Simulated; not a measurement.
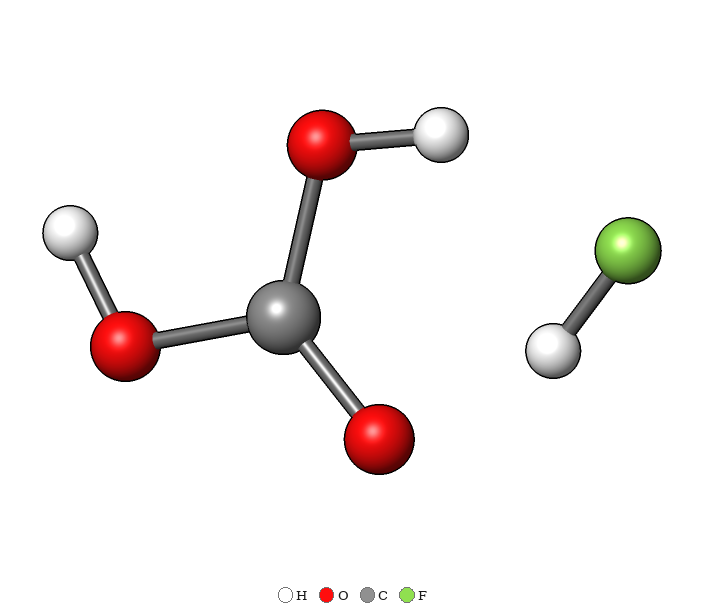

Sticks follow a distance rule. Harmonic vibrations computed with RKS PBE0-D4/def2-TZVP at a stationary point of the same level.

**How many imaginary frequencies does it have?**

A minimum: no imaginary frequency, and the lowest mode lies at 103 cm⁻¹.

**How many vibrational modes are there, and where do they lie?**

18 modes: 103, 191, 281, 542, 579, 662, 732, 806, 905, 1013, 1043, 1235, 1344, 1502, 1840, 3208, 3524, 3822 cm⁻¹.

Run time: the PBE0-D4/def2-TZVP vibrational analysis behind this (8 atoms in its input) took 46 s (wall time) on 4 threads of Arm Neoverse V2. The host was shared, so the time is rough. The program was a development build.
